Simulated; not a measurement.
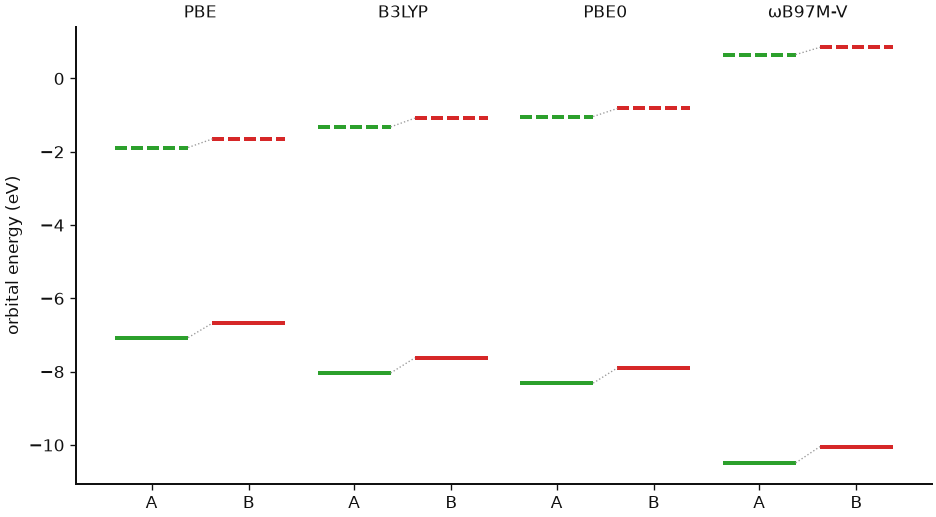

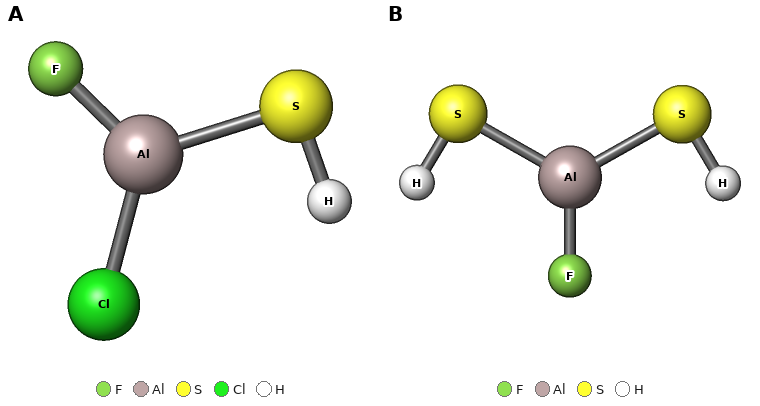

One change: A, AlHSClF (SMILES [F][Al]([SH])[Cl]), becomes B, AlH₂S₂F (SMILES [F][Al]([SH])[SH]). Cl on Al is replaced by SH. HOMO (solid) and LUMO (dashed) computed in def2-TZVPP at PBE0-D4/def2-TZVP geometries, both minima by their frequencies, gas phase. Empty levels above zero depend strongly on the basis.

Question: What does the change do to HOMO and LUMO?

Answer: PBE: the HOMO rises by 0.40 eV, the LUMO rises by 0.24 eV, and the separation goes from 5.19 to 5.03 eV. B3LYP: the HOMO rises by 0.42 eV, the LUMO rises by 0.24 eV, and the separation goes from 6.71 to 6.54 eV. PBE0: the HOMO rises by 0.42 eV, the LUMO rises by 0.22 eV, and the separation goes from 7.27 to 7.08 eV. ωB97M-V: the HOMO rises by 0.44 eV, the LUMO rises by 0.20 eV, and the separation goes from 11.14 to 10.89 eV.

Question: Do the functionals agree on the effect?

Answer: They agree on the direction for both levels; the HOMO shift lies between 0.40 and 0.44 eV and the LUMO shift between 0.20 and 0.24 eV, while the separations themselves differ by up to 6.0 eV between functionals.
